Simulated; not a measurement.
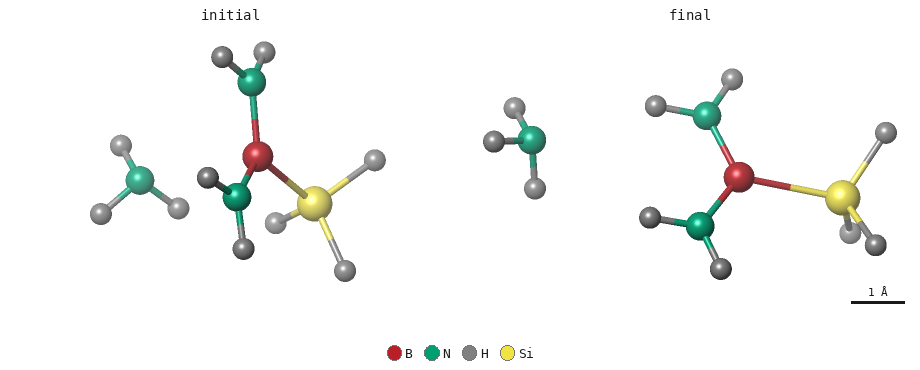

The structure of BSiN3H10 before (left) and after (right) a relaxation, at one scale.

Style: ball-and-stick. Shown from a free direction.

The run was meant to prepare an end point of a later path (reaction) calculation, from a guessed geometry; whether the relaxed structure still is that end point isn't judged here.

These are results of RHF/def2-SVP, not measurements. Settings: no spin polarisation; force threshold 0.03 eV/Å; at most 50 steps.

Q: Summarise the run.

A: The relaxation stopped without meeting its thresholds, so the last structure isn't shown to be converged. It used up its limit of 50 steps. The energy falls by 11.3 kcal/mol in 43 accepted moves (49 points after the start). Largest force component: 1.3 eV/Å at the start, 0.12 eV/Å at the end. The line search rejected the trial steps at points 10, 37, 40, 41, 44, 45 of the run, counted from 0. The forces were under the threshold at step 9 (counted from 0), but the run went on from there. The largest moves after the best rigid fit, 2.23 Å, are those of H atoms. By element the largest moves are H 2.23 Å, N 1.66 Å, Si 1.40 Å, B 0.73 Å. Among the contacts that change: B–Si 1.988 → 2.058 Å, H–N 1.027 → 1.008 Å, B–N 1.419 → 1.410 Å. Among the angles between lasting bonds that change: B–Si–H 115.3° → 111.5°. The run took 87 s on 2 threads of Intel(R) Xeon(R) CPU @ 2.80GHz (Skylake/Cascade Lake), on a shared host, peak memory 0.3 GiB.

Limits of the set-up: Hartree-Fock leaves out electron correlation.
